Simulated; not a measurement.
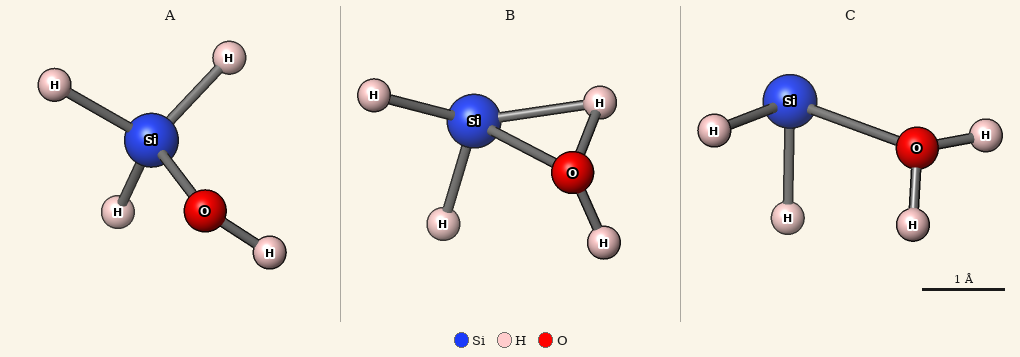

Three geometries of SiH4O: a saddle point and the two minima that it joins, in shuffled order. The picture is a ball-and-stick view, seen at a tilt. Sticks join atoms that are closer than about 1.2 times the sum of their covalent radii (a little more with hydrogen).

Stationary points at PBE0-D4/def2-TZVP, single-point energies with CCSD(T)/CBS, wB97X-V, wB97M-V (def2-TZVPP where no basis is named). The energies are electronic, without zero-point or thermal terms, and both ends are the minima reached downhill from the saddle, with any fragments still in contact. CCSD(T)/CBS stands for a frozen-core estimate: MP2 correlation extrapolated from def2-TZVPP and def2-QZVPP, CCSD(T) minus MP2 from the smaller set.

Identify the saddle point and describe the reaction.

Frame B is the saddle point. From C over the saddle to A, a bond forms: H–Si (2.56 → 1.63 → 1.49 Å). A bond breaks: H–O (0.96 → 1.26 → 2.60 Å). Bonds that stay but change much: O–Si (2.06 → 1.90 → 1.65 Å). The saddle has one imaginary mode, 1526i cm⁻¹. With CCSD(T)/CBS the barrier is 97.1 kJ/mol from C and 346.7 kJ/mol from A, and A lies 249.6 kJ/mol below C.

| level | barrier from C (kJ/mol) | barrier from A (kJ/mol) | A less C (kJ/mol) |
| --- | --- | --- | --- |
| CCSD(T)/CBS | 97.1 | 346.7 | −249.6 |
| wB97X-V | 97.3 | 349.3 | −252.0 |
| wB97M-V | 102.3 | 339.1 | −236.9 |

Against CCSD(T)/CBS, wB97X-V comes closest on the barrier from C (+0.2 kJ/mol) and wB97M-V misses most (+5.2 kJ/mol).

Wall-clock times with 6 atoms in the input, where recorded: wB97X-V/def2-TZVPP (3 runs), 3.2 to 3.6 s each; wB97M-V/def2-TZVPP (3 runs), 3.5 to 4 s each; PBE0-D4/def2-TZVP vibrational analysis (3 runs), 24 to 26 s each. They ran on 2 threads of Arm Neoverse V1. Launch command: `dft run in.yaml --threads 2 --pin off --events-out ev --progress --plain --max-ram 4352MiB`. The times give a sense of scale, and aren't a controlled comparison. The hosts were shared, and the program was a development build.
